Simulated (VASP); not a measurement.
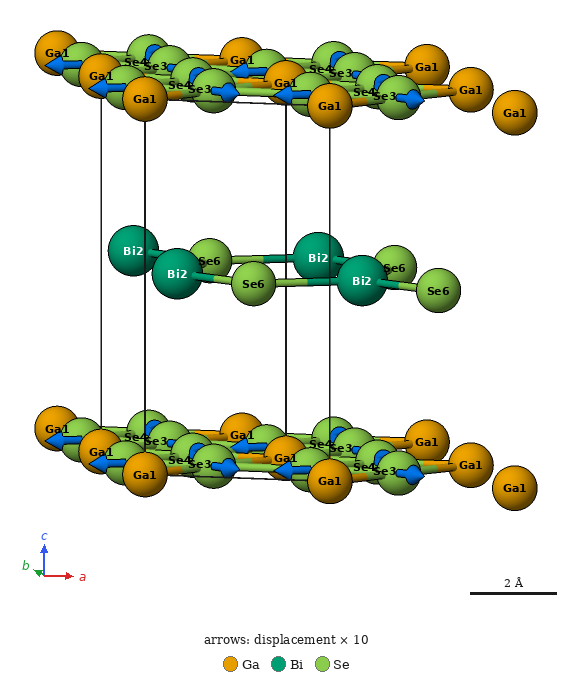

This is a relaxation of crystalline GaBiSe4 (a generated structure, set up in P-6m2). The starting structure is drawn; blue arrows show the displacements (the part carried along by the change of the cell is left out), magnified 10 times.

Style: ball-and-stick. Shown: the cell of the calculation, repeated 2 × 2 × 1 with one cell outlined, slightly off an axis.

The run lets cell and atoms move.

Method: Kohn-Sham DFT of a periodic cell, PBE, VASP PAW PBE potentials, recommended (VASP 6.6.1).

Input
```
PREC = Normal
ENCUT = 520
EDIFF = 1E-4
ISMEAR = 0
SIGMA = 0.15
LREAL = F
LASPH = T
NELM = 60
ALGO = Fast
ISIF = 3
LWAVE = F
LCHARG = F
GGA = PE
IBRION = 2
NSW = 24
EDIFFG = -0.08
```

Run as
```bash
cat potpaw_PBE.64/Ga_d/POTCAR potpaw_PBE.64/Bi_d/POTCAR potpaw_PBE.64/Se/POTCAR > POTCAR
mpirun -np 1 vasp_std > vasp.out
```

Question: Which element moves most?

Answer: Selenium: up to 0.091 Å, against 0.000 Å for bismuth.

Question: What did the optimiser do to the structure, and how much energy did it gain?

Answer: Over 10 geometry steps the energy falls by 1630 meV per atom. The largest force component goes from 5.8 to 0.064 eV/Å. Pressure: 43.36 GPa at the start and 0.08 GPa at the end. The largest moves relative to the cell, 0.091 Å, are those of Se atoms. Bi and Ga stay in place. The drawn cell changes as follows: a = b 4.545 → 5.424 Å (+19.3 %), c 8.898 → 8.785 Å (−1.3 %); the volume changes by +40.6 %. Near-neighbour distances that change, for instance: Se–Se 2.163 → 2.740 Å, Bi–Se 2.624 → 3.132 Å, Ga–Se 2.273 → 2.712 Å, Se–Se 2.382 → 2.685 Å. Bond angles that change, for instance: Se–Ga–Se 56.8° → 60.7°, Se–Ga–Se 63.2° → 59.3°, Se–Ga–Se 176.8° → 179.3°. The space group stays P-6m2 (No. 187). The volume changes by over a tenth within one run on a fixed set of plane waves, so the end point should be relaxed again from the new cell.

Limits of the set-up: without a dispersion correction the spacing of layers or molecules that only dispersion holds together is unreliable.

Run time: the PBE cell relaxation behind this (6 atoms in its input) took 3.3 min of wall time on one MPI rank of Intel Xeon Platinum 8559C (Emerald Rapids). The host was shared, so the time is rough.
